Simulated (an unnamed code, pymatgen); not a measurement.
# What cell gives these lines?

Radiation: Cu Kα1 X-rays, λ = 1.54056 Å. One phase. It contains Sb, Ge and Na. Its calculated density is 2.38 g/cm³.

The pattern is calculated, not measured: kinematic powder X-ray diffraction, neutral independent atoms without anomalous dispersion, Lorentz-polarisation factor of an unpolarised beam without monochromator (pymatgen; isotropic B of 0.52 Å² (Sb), 0.71 Å² (Ge) and 0.91 Å² (Na)). Listed are lines of intensity 0.5 or more between 5° and 50°.

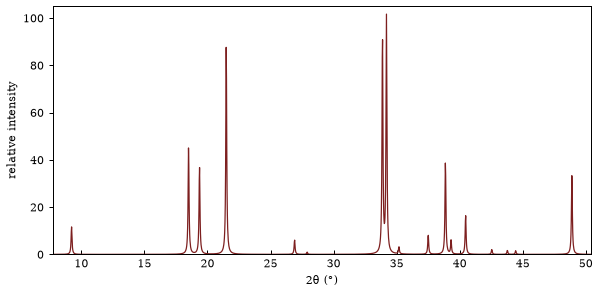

| 2θ (°) | I |
| --- | --- |
| 9.219 | 11.7 |
| 18.499 | 45.5 |
| 19.366 | 37.2 |
| 21.487 | 88.8 |
| 26.906 | 6.1 |
| 27.903 | 0.9 |
| 33.875 | 92.5 |
| 34.192 | 100.0 |
| 35.181 | 3.0 |
| 37.503 | 8.3 |
| 38.869 | 39.3 |
| 39.316 | 5.8 |
| 40.470 | 16.6 |
| 42.546 | 2.1 |
| 43.780 | 1.7 |
| 44.439 | 1.5 |
| 48.897 | 33.5 |

**Task.** Index the lines, give the cell and say what the absences tell of the space group.

The lines index on hexagonal axes, where 1/d² = 4(h² + hk + k²)/(3a²) + l²/c². Least squares over the listed lines gives 4/(3a²) = 0.047682 and 1/c² = 0.010886 Å⁻².

| 2θ (°) | 1/d² obs | hkl | 1/d² calc |
| --- | --- | --- | --- |
| 9.219 | 0.01088 | 001 | 0.01089 |
| 18.499 | 0.04354 | 002 | 0.04354 |
| 19.366 | 0.04768 | 100 | 0.04768 |
| 21.487 | 0.05857 | 101 | 0.05857 |
| 26.906 | 0.09122 | 102 | 0.09122 |
| 27.903 | 0.09797 | 003 | 0.09797 |
| 33.875 | 0.14304 | 110 | 0.14305 |
| 34.192 | 0.14565 | 103 | 0.14565 |
| 35.181 | 0.15393 | 111 | 0.15393 |
| 37.503 | 0.17417 | 004 | 0.17417 |
| 38.869 | 0.18659 | 112 | 0.18659 |
| 39.316 | 0.19073 | 200 | 0.19073 |
| 40.470 | 0.20162 | 201 | 0.20161 |
| 42.546 | 0.22185 | 104 | 0.22185 |
| 43.780 | 0.23427 | 202 | 0.23427 |
| 44.439 | 0.24102 | 113 | 0.24102 |
| 48.897 | 0.28870 | 203 | 0.28870 |

Cell: a = 5.2880 Å, c = 9.5846 Å; volume 232.1 Å³.

In the true structure no condition holds for general hkl: the lattice is primitive. The space group sets no further condition on zones or rows. Absences alone leave P3, P-3, P312, P321, P3m1, P31m, P-31m, P-3m1, P6, P-6, P6/m, P622, P6mm, P-6m2, P-62m and P6/mmm; intensities must choose among them.

The cell's mass is ρV/1.6605 = 332 u, which 1 × Na6GeSb (332.34 u each) matches.

The pattern was computed from this structure, Na6GeSb, P-6m2 (no. 187):

| site | atom | x | y | z |
| --- | --- | --- | --- | --- |
| 1b | Sb | 0 | 0 | 1/2 |
| 1e | Ge | 2/3 | 1/3 | 0 |
| 2i | Na | 2/3 | 1/3 | 0.3289 |
| 2g | Na | 0 | 0 | 0.1704 |
| 1d | Na | 1/3 | 2/3 | 1/2 |
| 1c | Na | 1/3 | 2/3 | 0 |

The structure is made up (other elements in a known structure type) and was relaxed with DFT (PBE) in that symmetry; it need not be stable.

Run times and hardware (Na6GeSb), all on 4 threads of Arm Neoverse V1, shared host:

| program | run | level | atoms | k-mesh | cutoff | wall time |
| --- | --- | --- | --- | --- | --- | --- |
| pymatgen | X-ray powder pattern | – | – | – | – | 1.6 s |
| unnamed code | cell relaxation | PBE | 8 | 6×6×3 | 420 eV | 24 s |

[A formula made up here can match a known compound.]
